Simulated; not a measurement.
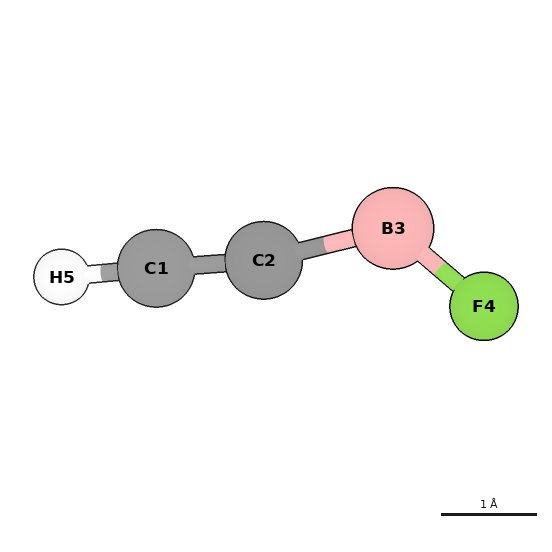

Numbered structure. The species is neutral and a spin doublet. The geometry was computed by an optimisation with PBE0-D4/def2-TZVP. No frequency run is at hand to confirm it as a minimum.

Estimate the angles C2–C1–H5, C1–C2–B3, C2–B3–F4.

| angle | degrees |
| --- | --- |
| C2–C1–H5 | 179.1 |
| C1–C2–B3 | 170.9 |
| C2–B3–F4 | 127.8 |

The PBE0-D4/def2-TZVP run behind this (5 atoms in its input) took 20 s (wall time) on 2 threads of Arm Neoverse V2. The host was shared with other jobs. The program was a development build.
